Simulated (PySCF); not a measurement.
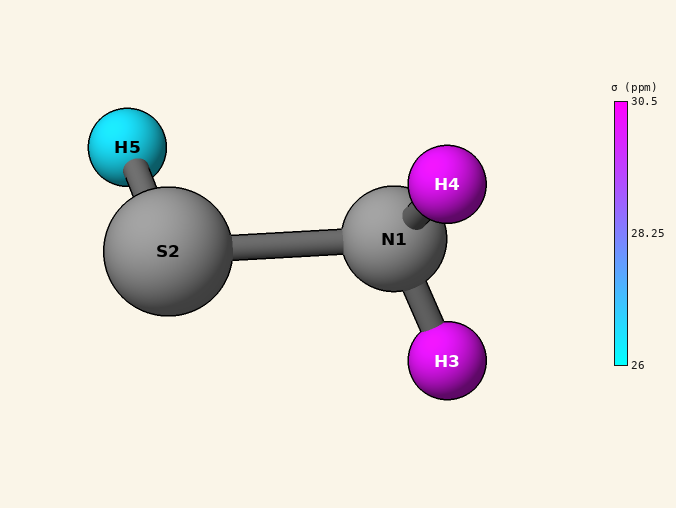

Atoms are coloured by their isotropic NMR shieldings (H only, the others grey). Computed geometry: PBE0-D3(BJ)/def2-SVP optimisation. No frequency run is at hand to confirm it as a minimum. Level of theory: GIAO KT3/pcSseg-2 NMR shielding, non-relativistic, gas phase (PySCF 2.14.0).

Give the isotropic NMR shieldings of the H atoms atom by atom.

```
atom  σ (ppm)
  H3    30.12
  H4    30.12
  H5    26.48
```

Run time: the KT3/pcSseg-2 NMR shielding run behind this (5 atoms in its input) needed 3.5 s on one thread of Arm Neoverse V2, with a peak memory of 0.38 GiB. The host was shared with other jobs.
